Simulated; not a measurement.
## Geometry relaxation of PtSe2 (part 1 of 2)

The run: geometry relaxation of PtSe2 (slab, 6 atoms in the cell). Method and program: DFT PBE+D3(BJ), scalar-relativistic, plane waves, PAW, PAW set soft_1, no spin polarisation.

The input holds or restrains some coordinates. Forces given for the steps count only the free coordinates. Figures and captions count atoms from 1; the log counts them from 0 in places.

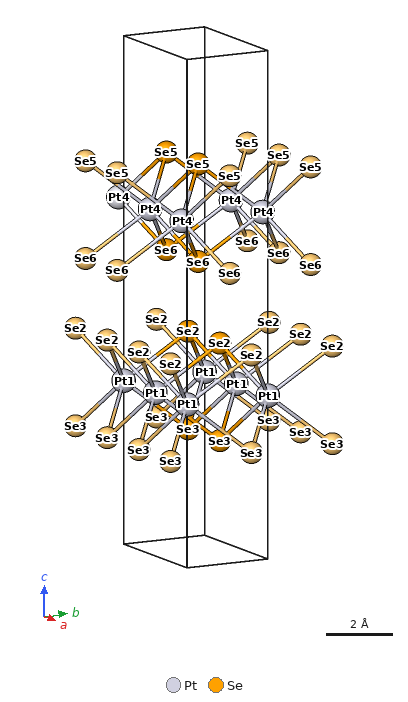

*The input geometry (ball-and-stick view of the 2 × 1 repeat of the cell, with the vacuum cut short, seen slightly off an axis; neighbours outside the cell are drawn fainter; atoms are numbered from 1 in the order of the input). An atom can appear more than once, as a periodic image.*

The input
```yaml
crystal:
  lattice:
    - [3.5659183657, 0.0, 0.0]
    - [-1.7829591829, 3.0881758925, 0.0]
    - [0.0, 0.0, 23.529262139]
  atoms:
    - { symbol: Pt, position: [0.0, 0.0, 0.256949266] }
    - { symbol: Se, position: [0.3333333333, 0.6666666667, 0.3193823285] }
    - { symbol: Se, position: [0.3333333333, 0.6666666667, 0.1912512162] }
    - { symbol: Pt, position: [0.8333333333, 2.0, 0.4953924169] }
    - { symbol: Se, position: [0.5, 1.3333333333, 0.5610977564] }
    - { symbol: Se, position: [0.5, 1.3333333333, 0.4329582688] }
basis:
  ecutwfc: 420
kpoints:
  mp_grid: { grid: [9, 9, 1] }
hamiltonian:
  xc: pbe
  pseudopotentials: { kind: paw, paw: { folder: soft_1 } }
  dispersion: d3bj
scf:
  occupations: { method: gaussian, width: 0.1 }
output:
  forces: true
  eigenvalues: true
  write_density: true
  write_potential: true
  elf: true
  volumetric_format: npy
relax:
  adjacent_minimum: "off"
  f_tol: 0.003
  max_steps: 20
  constraints: [{ site: 2 }, { sites: [0, 1, 3, 4, 5], fix: xy }]
efield:
  axis: 3
  dipole_correction: true
  ramp_width: 0.04
```

Machine: 1 thread of Arm Neoverse V1, 24 GiB of memory available, shared host.

Launched with:
```bash
dft run input.yaml --threads 1 --pin off --max-ram 3072MiB --backend cpu --events-out ev --progress --plain --runs-dir out
```

What the program printed
```
Engine: dft, aarch64-unknown-linux-gnu
Pseudopotentials: kind: paw
Pseudopotential: Pt, paw, valence charge 18, recommended cutoff 420 eV (normal), [file]
Pseudopotential: Se, paw, valence charge 16, recommended cutoff 420 eV (normal), [file]
Functional definition: PBE
  parameter kappa = 0.804
  parameter beta = 0.06672455060314922
  exchange = pbe_x(kappa = kappa, mu = beta*pi^2/3)
  correlation = pbe_c(beta = beta)
Crystal: 6 atoms, lattice volume = 259.109 Å³
Basis set: ecut = 420 eV, 5017 PW (Γ), exchange–correlation on 48×48×320 points (8 copies of the dense FFT grid, shifted against one another)
Bands: 60, of which v1, the nominal top of the filled ones, is band 50 counted from 1 (49 counted from 0)
Symmetry: 1 space group operations
Space group: P1 (ITA 1), of the structure as read, at distance tolerance 6.4e-5 Å
k-points: 41 of 81 (time reversal used)
Non-local potential: Pt, projectors of the file, l = 0: 3, l = 1: 2, l = 2: 2, l = 3: 1
Non-local potential: Se, projectors of the file, l = 0: 2, l = 1: 2, l = 2: 3, l = 3: 1
PAW form: soft (Blöchl's): semilocal exchange-correlation on the pseudo side does not see the compensation charge
PAW one-centre angular grid: Pt, 590 points (default); XC on 64 Gauss nodes
PAW one-centre angular grid: Se, 590 points (default); XC on 64 Gauss nodes
Initial density: superposition of atomic densities (neutral atoms: chi_scale 0, normalization atom)
Initial wavefunctions: pseudopotential atomic-orbital guess
Functional: x = pbe(κ = 0.804, μ = 0.2195149727645171), c = pbe(β = 0.06672455060314922)
SCF iter   1: F=—  HF=-46928.921285 eV  |F-HF|=—  |Δ(HF+E_count)|=         —  Δρ=4.48e-2  dr2=6.11e0  ethr=3.10e-3  p=-0.000 e·Å  D=-2.62e-5 V/Å  ΔV_dip=0.00 eV  dr2_dipole=2.32e-7  V_vac-E_F(+/−)=4.59/4.59 eV  ⟨swp⟩=7.6  Hψ=9688  notcnv=0  defer=34
efield: sawtooth ramp at fractional position 0.8562 (placed from the atoms, in the widest stretch of the axis that holds none; the zero of the levels goes with the place), width 0.0400; the density the first Hamiltonian is built on has a dipole p = -0.000 e·Å; the dipole correction subtracts the counter field D = -2.62e-5 V/Å, which shifts the + side's vacuum level by +0.00 eV against the − side's; the planar-averaged density in the ramp window peaks in size at 3.6e-5 e/Å³
preconditioner: auto → LDOS  [metal: Δε(μ)=0.011 eV  Ē_g=9.124 eV  σ=0.100 eV  W_gap=0.06  n_scr=70 (ndim 8)  ℏωp=15.3 eV  f_vac=0.502  D(μ)=3.94/eV (n_scr^D=12)  β→1.0]
SCF iter   2: F=—  HF=-46928.279930 eV  |F-HF|=—  |Δ(HF+E_count)|=   6.41e-1  Δρ=2.21e-2  dr2=1.31e0  ethr=3.10e-3  p=0.000 e·Å  D=3.48e-5 V/Å  ΔV_dip=-0.00 eV  dr2_dipole=2.13e-5  V_vac-E_F(+/−)=4.79/4.79 eV  ⟨swp⟩=2.8  Hψ=5186  notcnv=0  defer=129
SCF iter   3: F=—  HF=-46927.922656 eV  |F-HF|=—  |Δ(HF+E_count)|=   3.57e-1  Δρ=7.19e-3  dr2=2.05e-1  ethr=1.31e-3  p=-0.000 e·Å  D=-6.87e-5 V/Å  ΔV_dip=0.00 eV  dr2_dipole=1.77e-6  V_vac-E_F(+/−)=4.83/4.83 eV  ⟨swp⟩=2.2  Hψ=4691  notcnv=0  defer=149
SCF iter   4: F=—  HF=-46927.880848 eV  |F-HF|=—  |Δ(HF+E_count)|=   4.18e-2  Δρ=1.79e-3  dr2=1.84e-2  ethr=2.05e-4  p=-0.000 e·Å  D=-2.96e-5 V/Å  ΔV_dip=0.00 eV  dr2_dipole=1.63e-6  V_vac-E_F(+/−)=4.80/4.80 eV  ⟨swp⟩=2.0  Hψ=3699  notcnv=0  defer=145
SCF iter   5: F=—  HF=-46927.877823 eV  |F-HF|=—  |Δ(HF+E_count)|=   3.03e-3  Δρ=3.97e-4  dr2=4.93e-4  ethr=1.84e-5  p=-0.000 e·Å  D=-3.78e-5 V/Å  ΔV_dip=0.00 eV  dr2_dipole=6.39e-8  V_vac-E_F(+/−)=4.81/4.81 eV  ⟨swp⟩=2.0  Hψ=3156  notcnv=0  defer=145
SCF iter   6: F=—  HF=-46927.877819 eV  |F-HF|=—  |Δ(HF+E_count)|=   4.00e-6  Δρ=7.92e-5  dr2=3.31e-5  ethr=4.93e-7  p=-0.000 e·Å  D=-1.12e-5 V/Å  ΔV_dip=0.00 eV  dr2_dipole=1.78e-8  V_vac-E_F(+/−)=4.81/4.81 eV  ⟨swp⟩=2.2  Hψ=3484  notcnv=0  defer=145
SCF iter   7: F=—  HF=-46927.877854 eV  |F-HF|=—  |Δ(HF+E_count)|=   3.48e-5  Δρ=1.53e-5  dr2=5.63e-7  ethr=3.31e-8  p=-0.000 e·Å  D=-2.44e-5 V/Å  ΔV_dip=0.00 eV  dr2_dipole=1.60e-9  V_vac-E_F(+/−)=4.81/4.81 eV  ⟨swp⟩=2.2  Hψ=3641  notcnv=0  defer=145
iter 8 did not close the SCF: its close was put off until two iterations running show no level that it waits for move by more than its bar (scf_convergence_deferred on its scf_iter line)
SCF iter   8: F=-46927.877854 eV  HF=-46927.877854 eV  |F-HF|=1.86e-8  |Δ(HF+E_count)|=   2.79e-7  Δρ=4.05e-6  dr2=4.90e-8  ethr=2.25e-10  p=-0.000 e·Å  D=-1.70e-5 V/Å  ΔV_dip=0.00 eV  dr2_dipole=8.61e-11  V_vac-E_F(+/−)=4.81/4.81 eV  ⟨swp⟩=20.6  Hψ=24590  notcnv=0
iter 9 did not close the SCF: its close was put off until two iterations running show no level that it waits for move by more than its bar (scf_convergence_deferred on its scf_iter line)
SCF iter   9: F=-46927.877854 eV  HF=-46927.877854 eV  |F-HF|=1.45e-8  |Δ(HF+E_count)|=   3.24e-8  Δρ=1.20e-6  dr2=3.40e-9  ethr=4.90e-11  p=-0.000 e·Å  D=-1.96e-5 V/Å  ΔV_dip=0.00 eV  dr2_dipole=3.13e-11  V_vac-E_F(+/−)=4.81/4.81 eV  ⟨swp⟩=9.0  Hψ=18028  notcnv=0
SCF iter  10: F=-46927.877854 eV  HF=-46927.877854 eV  |F-HF|=4.51e-10  |Δ(HF+E_count)|=   1.51e-8  Δρ=3.38e-7  dr2=5.77e-10  ethr=3.40e-12  p=-0.000 e·Å  D=-1.90e-5 V/Å  ΔV_dip=0.00 eV  dr2_dipole=6.59e-13  V_vac-E_F(+/−)=4.81/4.81 eV  ⟨swp⟩=8.9  Hψ=15714  notcnv=0
SCF 1 converged in 10 iterations: F = -46927.877854 eV  dr2 = 5.77e-10
  greatest PAW one-centre occupation: 1.000 electrons in one spin orbital (limit 2), on the Pt atom at site 0 (counted from 0), in its partial waves of l = 0
relax step   1: F+E_penalty+E_count = -46927.87785416 eV  Δ(F+E_penalty+E_count) = +0.000e0 eV  max|allowed force component| = 1.498e-1 eV/Å  Δτ_max = 0.0000 Å  (10 SCF iters, dr2 threshold 2.25e-7 eV, accepted)
Initial density: handed on by an earlier stage of this run
Initial wavefunctions: those handed on with the density
iter 1 solved again at ethr=1.46e-4 eV; its pass at ethr=3.10e-3 eV (dr2=1.46e-1 eV) is discarded
SCF iter   1: F=—  HF=-46927.917235 eV  |F-HF|=—  |Δ(HF+E_count)|=         —  Δρ=1.46e-2  dr2=1.44e-1  ethr=1.46e-4  p=0.000 e·Å  D=1.41e-5 V/Å  ΔV_dip=-0.00 eV  dr2_dipole=4.64e-3  V_vac-E_F(+/−)=4.83/4.83 eV  ⟨swp⟩=1.2  Hψ=9251  notcnv=0  defer=146
efield: sawtooth ramp at fractional position 0.8562 (handed on by an earlier solve), width 0.0400; the density the first Hamiltonian is built on has a dipole p = 0.000 e·Å; the dipole correction subtracts the counter field D = 1.41e-5 V/Å, which shifts the + side's vacuum level by -0.00 eV against the − side's; the planar-averaged density in the ramp window peaks in size at 2.0e-5 e/Å³
preconditioner: auto → LDOS  [metal: Δε(μ)=0.015 eV  Ē_g=9.198 eV  σ=0.100 eV  W_gap=0.08  n_scr=70 (ndim 8)  ℏωp=15.3 eV  f_vac=0.512  D(μ)=4.15/eV (n_scr^D=12)  β→1.0]
SCF iter   2: F=—  HF=-46927.909353 eV  |F-HF|=—  |Δ(HF+E_count)|=   7.88e-3  Δρ=2.17e-3  dr2=3.31e-2  ethr=1.44e-4  p=-0.000 e·Å  D=-2.60e-4 V/Å  ΔV_dip=0.01 eV  dr2_dipole=6.32e-3  V_vac-E_F(+/−)=4.85/4.84 eV  ⟨swp⟩=2.0  Hψ=4626  notcnv=0  defer=146
SCF iter   3: F=—  HF=-46927.904900 eV  |F-HF|=—  |Δ(HF+E_count)|=   4.45e-3  Δρ=8.65e-4  dr2=2.84e-3  ethr=3.31e-5  p=0.001 e·Å  D=6.42e-4 V/Å  ΔV_dip=-0.02 eV  dr2_dipole=1.54e-4  V_vac-E_F(+/−)=4.84/4.85 eV  ⟨swp⟩=2.0  Hψ=4356  notcnv=0  defer=146
SCF iter   4: F=—  HF=-46927.904159 eV  |F-HF|=—  |Δ(HF+E_count)|=   7.42e-4  Δρ=2.59e-4  dr2=3.23e-4  ethr=2.84e-6  p=0.001 e·Å  D=5.93e-4 V/Å  ΔV_dip=-0.01 eV  dr2_dipole=3.61e-5  V_vac-E_F(+/−)=4.84/4.85 eV  ⟨swp⟩=2.8  Hψ=4430  notcnv=0  defer=146
SCF iter   5: F=—  HF=-46927.904124 eV  |F-HF|=—  |Δ(HF+E_count)|=   3.48e-5  Δρ=7.00e-5  dr2=4.20e-5  ethr=3.23e-7  p=0.001 e·Å  D=5.08e-4 V/Å  ΔV_dip=-0.01 eV  dr2_dipole=1.24e-5  V_vac-E_F(+/−)=4.84/4.85 eV  ⟨swp⟩=2.0  Hψ=4372  notcnv=0  defer=147
iter 6 did not close the SCF: its close was put off until two iterations running show no level that it waits for move by more than its bar (scf_convergence_deferred on its scf_iter line)
SCF iter   6: F=-46927.904119 eV  HF=-46927.904120 eV  |F-HF|=8.18e-7  |Δ(HF+E_count)|=   4.09e-6  Δρ=1.57e-5  dr2=1.33e-6  ethr=1.40e-9  p=0.001 e·Å  D=5.44e-4 V/Å  ΔV_dip=-0.01 eV  dr2_dipole=1.87e-7  V_vac-E_F(+/−)=4.84/4.86 eV  ⟨swp⟩=18.9  Hψ=23316  notcnv=0
iter 7 did not close the SCF: its close was put off until two iterations running show no level that it waits for move by more than its bar (scf_convergence_deferred on its scf_iter line)
SCF iter   7: F=-46927.904120 eV  HF=-46927.904120 eV  |F-HF|=5.89e-8  |Δ(HF+E_count)|=   1.44e-7  Δρ=3.63e-6  dr2=4.38e-8  ethr=1.33e-9  p=0.001 e·Å  D=5.41e-4 V/Å  ΔV_dip=-0.01 eV  dr2_dipole=1.11e-9  V_vac-E_F(+/−)=4.84/4.86 eV  ⟨swp⟩=11.8  Hψ=20366  notcnv=0
SCF iter   8: F=-46927.904120 eV  HF=-46927.904120 eV  |F-HF|=1.21e-8  |Δ(HF+E_count)|=   6.87e-8  Δρ=1.02e-6  dr2=4.85e-9  ethr=4.38e-11  p=0.001 e·Å  D=5.40e-4 V/Å  ΔV_dip=-0.01 eV  dr2_dipole=3.88e-11  V_vac-E_F(+/−)=4.84/4.86 eV  ⟨swp⟩=9.5  Hψ=18292  notcnv=0
SCF 2 converged in 8 iterations: F = -46927.904120 eV  dr2 = 4.85e-9
  greatest PAW one-centre occupation: 1.000 electrons in one spin orbital (limit 2), on the Pt atom at site 3 (counted from 0), in its partial waves of l = 0
relax step   2: F+E_penalty+E_count = -46927.90411986 eV  Δ(F+E_penalty+E_count) = -2.627e-2 eV  max|allowed force component| = 1.100e-1 eV/Å  Δτ_max = 0.1904 Å  (8 SCF iters, dr2 threshold 1.40e-6 eV, accepted)
SCF iter   1: F=—  HF=-46927.913905 eV  |F-HF|=—  |Δ(HF+E_count)|=         —  Δρ=6.38e-3  dr2=2.77e-2  ethr=2.79e-4  p=0.001 e·Å  D=5.15e-4 V/Å  ΔV_dip=-0.01 eV  dr2_dipole=6.61e-6  V_vac-E_F(+/−)=4.83/4.84 eV  ⟨swp⟩=4.3  Hψ=5290  notcnv=0  defer=144
efield: sawtooth ramp at fractional position 0.8562 (handed on by an earlier solve), width 0.0400; the density the first Hamiltonian is built on has a dipole p = 0.001 e·Å; the dipole correction subtracts the counter field D = 5.15e-4 V/Å, which shifts the + side's vacuum level by -0.01 eV against the − side's; the planar-averaged density in the ramp window peaks in size at 2.9e-5 e/Å³
preconditioner: auto → LDOS  [metal: Δε(μ)=0.014 eV  Ē_g=9.253 eV  σ=0.100 eV  W_gap=0.08  n_scr=70 (ndim 8)  ℏωp=15.3 eV  f_vac=0.515  D(μ)=3.89/eV (n_scr^D=12)  β→1.0]
SCF iter   2: F=—  HF=-46927.911043 eV  |F-HF|=—  |Δ(HF+E_count)|=   2.86e-3  Δρ=9.33e-4  dr2=5.55e-3  ethr=2.77e-5  p=0.001 e·Å  D=3.60e-4 V/Å  ΔV_dip=-0.01 eV  dr2_dipole=3.72e-5  V_vac-E_F(+/−)=4.83/4.84 eV  ⟨swp⟩=2.0  Hψ=4898  notcnv=0  defer=144
SCF iter   3: F=—  HF=-46927.910142 eV  |F-HF|=—  |Δ(HF+E_count)|=   9.01e-4  Δρ=4.35e-4  dr2=7.46e-4  ethr=5.55e-6  p=0.001 e·Å  D=3.73e-4 V/Å  ΔV_dip=-0.01 eV  dr2_dipole=3.73e-5  V_vac-E_F(+/−)=4.82/4.83 eV  ⟨swp⟩=2.0  Hψ=4306  notcnv=0  defer=144
SCF iter   4: F=—  HF=-46927.909961 eV  |F-HF|=—  |Δ(HF+E_count)|=   1.81e-4  Δρ=7.51e-5  dr2=2.61e-5  ethr=7.46e-7  p=0.000 e·Å  D=1.85e-4 V/Å  ΔV_dip=-0.00 eV  dr2_dipole=6.13e-6  V_vac-E_F(+/−)=4.83/4.83 eV  ⟨swp⟩=2.1  Hψ=4253  notcnv=0  defer=144
SCF iter   5: F=—  HF=-46927.909956 eV  |F-HF|=—  |Δ(HF+E_count)|=   5.43e-6  Δρ=2.14e-5  dr2=2.52e-6  ethr=2.61e-8  p=0.000 e·Å  D=7.39e-5 V/Å  ΔV_dip=-0.00 eV  dr2_dipole=1.16e-7  V_vac-E_F(+/−)=4.83/4.83 eV  ⟨swp⟩=3.0  Hψ=4475  notcnv=0  defer=144
iter 6 did not close the SCF: its close was put off until two iterations running show no level that it waits for move by more than its bar (scf_convergence_deferred on its scf_iter line)
SCF iter   6: F=-46927.909956 eV  HF=-46927.909956 eV  |F-HF|=7.93e-8  |Δ(HF+E_count)|=   2.59e-7  Δρ=6.56e-6  dr2=2.28e-7  ethr=7.56e-10  p=0.000 e·Å  D=5.34e-5 V/Å  ΔV_dip=-0.00 eV  dr2_dipole=3.57e-8  V_vac-E_F(+/−)=4.83/4.83 eV  ⟨swp⟩=19.6  Hψ=24198  notcnv=0
iter 7 did not close the SCF: its close was put off until two iterations running show no level that it waits for move by more than its bar (scf_convergence_deferred on its scf_iter line)
SCF iter   7: F=-46927.909956 eV  HF=-46927.909956 eV  |F-HF|=4.60e-9  |Δ(HF+E_count)|=   8.83e-8  Δρ=1.67e-6  dr2=1.73e-8  ethr=2.28e-10  p=0.000 e·Å  D=4.10e-5 V/Å  ΔV_dip=-0.00 eV  dr2_dipole=4.57e-9  V_vac-E_F(+/−)=4.83/4.83 eV  ⟨swp⟩=10.5  Hψ=18532  notcnv=0
SCF iter   8: F=-46927.909956 eV  HF=-46927.909956 eV  |F-HF|=3.69e-9  |Δ(HF+E_count)|=   1.67e-8  Δρ=5.17e-7  dr2=9.30e-10  ethr=1.73e-11  p=0.000 e·Å  D=3.62e-5 V/Å  ΔV_dip=-0.00 eV  dr2_dipole=4.64e-11  V_vac-E_F(+/−)=4.83/4.83 eV  ⟨swp⟩=9.1  Hψ=15884  notcnv=0
SCF 3 converged in 8 iterations: F = -46927.909956 eV  dr2 = 9.30e-10
relax step   3: F+E_penalty+E_count = -46927.90995604 eV  Δ(F+E_penalty+E_count) = -5.836e-3 eV  max|allowed force component| = 7.146e-2 eV/Å  Δτ_max = 0.0842 Å  (8 SCF iters, dr2 threshold 7.56e-7 eV, accepted)
SCF iter   1: F=—  HF=-46927.910602 eV  |F-HF|=—  |Δ(HF+E_count)|=         —  Δρ=1.18e-3  dr2=1.55e-3  ethr=9.98e-6  p=0.000 e·Å  D=3.21e-5 V/Å  ΔV_dip=-0.00 eV  dr2_dipole=5.34e-7  V_vac-E_F(+/−)=4.83/4.83 eV  ⟨swp⟩=2.2  Hψ=4332  notcnv=0  defer=149
efield: sawtooth ramp at fractional position 0.8562 (handed on by an earlier solve), width 0.0400; the density the first Hamiltonian is built on has a dipole p = 0.000 e·Å; the dipole correction subtracts the counter field D = 3.21e-5 V/Å, which shifts the + side's vacuum level by -0.00 eV against the − side's; the planar-averaged density in the ramp window peaks in size at 3.3e-5 e/Å³
preconditioner: auto → LDOS  [metal: Δε(μ)=0.010 eV  Ē_g=9.258 eV  σ=0.100 eV  W_gap=0.05  n_scr=70 (ndim 8)  ℏωp=15.3 eV  f_vac=0.515  D(μ)=3.85/eV (n_scr^D=12)  β→1.0]
SCF iter   2: F=—  HF=-46927.910512 eV  |F-HF|=—  |Δ(HF+E_count)|=   9.04e-5  Δρ=1.81e-4  dr2=1.96e-4  ethr=1.55e-6  p=0.000 e·Å  D=6.51e-5 V/Å  ΔV_dip=-0.00 eV  dr2_dipole=8.53e-6  V_vac-E_F(+/−)=4.83/4.83 eV  ⟨swp⟩=2.0  Hψ=4734  notcnv=0  defer=149
SCF iter   3: F=—  HF=-46927.910485 eV  |F-HF|=—  |Δ(HF+E_count)|=   2.71e-5  Δρ=9.85e-5  dr2=3.72e-5  ethr=1.96e-7  p=0.000 e·Å  D=3.11e-5 V/Å  ΔV_dip=-0.00 eV  dr2_dipole=5.22e-7  V_vac-E_F(+/−)=4.83/4.83 eV  ⟨swp⟩=2.0  Hψ=4244  notcnv=0  defer=149
SCF iter   4: F=-46927.910472 eV  HF=-46927.910473 eV  |F-HF|=4.77e-7  |Δ(HF+E_count)|=   1.20e-5  Δρ=1.45e-5  dr2=7.51e-7  ethr=2.16e-9  p=0.000 e·Å  D=7.54e-6 V/Å  ΔV_dip=-0.00 eV  dr2_dipole=1.30e-7  V_vac-E_F(+/−)=4.83/4.83 eV  ⟨swp⟩=17.7  Hψ=24580  notcnv=0
SCF 4 converged in 4 iterations: F = -46927.910472 eV  dr2 = 7.51e-7
relax step   4: F+E_penalty+E_count = -46927.91047219 eV  Δ(F+E_penalty+E_count) = -5.161e-4 eV  max|allowed force component| = 4.430e-2 eV/Å  Δτ_max = 0.0163 Å  (4 SCF iters, dr2 threshold 2.16e-6 eV, accepted)
SCF iter   1: F=—  HF=-46927.910862 eV  |F-HF|=—  |Δ(HF+E_count)|=         —  Δρ=7.54e-4  dr2=1.35e-3  ethr=6.60e-6  p=0.000 e·Å  D=5.66e-6 V/Å  ΔV_dip=-0.00 eV  dr2_dipole=7.60e-6  V_vac-E_F(+/−)=4.83/4.83 eV  ⟨swp⟩=2.0  Hψ=4321  notcnv=0  defer=149
efield: sawtooth ramp at fractional position 0.8562 (handed on by an earlier solve), width 0.0400; the density the first Hamiltonian is built on has a dipole p = 0.000 e·Å; the dipole correction subtracts the counter field D = 5.66e-6 V/Å, which shifts the + side's vacuum level by -0.00 eV against the − side's; the planar-averaged density in the ramp window peaks in size at 3.5e-5 e/Å³
preconditioner: auto → LDOS  [metal: Δε(μ)=0.005 eV  Ē_g=9.255 eV  σ=0.100 eV  W_gap=0.03  n_scr=70 (ndim 8)  ℏωp=15.3 eV  f_vac=0.516  D(μ)=3.68/eV (n_scr^D=12)  β→1.0]
SCF iter   2: F=—  HF=-46927.910750 eV  |F-HF|=—  |Δ(HF+E_count)|=   1.11e-4  Δρ=1.46e-4  dr2=1.15e-4  ethr=1.35e-6  p=0.000 e·Å  D=1.38e-5 V/Å  ΔV_dip=-0.00 eV  dr2_dipole=4.67e-6  V_vac-E_F(+/−)=4.83/4.83 eV  ⟨swp⟩=2.3  Hψ=3712  notcnv=0  defer=149
SCF iter   3: F=—  HF=-46927.910778 eV  |F-HF|=—  |Δ(HF+E_count)|=   2.72e-5  Δρ=9.23e-5  dr2=3.41e-5  ethr=1.15e-7  p=0.000 e·Å  D=2.41e-5 V/Å  ΔV_dip=-0.00 eV  dr2_dipole=2.77e-7  V_vac-E_F(+/−)=4.83/4.83 eV  ⟨swp⟩=2.1  Hψ=4291  notcnv=0  defer=149
SCF iter   4: F=—  HF=-46927.910767 eV  |F-HF|=—  |Δ(HF+E_count)|=   1.02e-5  Δρ=2.49e-5  dr2=2.86e-6  ethr=3.41e-8  p=0.000 e·Å  D=1.35e-6 V/Å  ΔV_dip=-0.00 eV  dr2_dipole=1.19e-7  V_vac-E_F(+/−)=4.83/4.83 eV  ⟨swp⟩=2.0  Hψ=4279  notcnv=0  defer=149
SCF iter   5: F=-46927.910767 eV  HF=-46927.910767 eV  |F-HF|=1.49e-7  |Δ(HF+E_count)|=   6.26e-7  Δρ=7.87e-6  dr2=2.52e-7  ethr=7.54e-10  p=-0.000 e·Å  D=-8.55e-6 V/Å  ΔV_dip=0.00 eV  dr2_dipole=9.65e-10  V_vac-E_F(+/−)=4.83/4.83 eV  ⟨swp⟩=18.0  Hψ=23783  notcnv=0
SCF 5 converged in 5 iterations: F = -46927.910767 eV  dr2 = 2.52e-7
  Residual-converged pass: ⟨swp⟩=1.0  Hψ=2626  notcnv=0  max |occ|·‖R‖ = 7.0e-9 eV (tolerance 1.0e-8 eV)  dr2=2.52e-7  dr2_onsite=8.67e-9  max |Δocc| = 3.4e-13
```
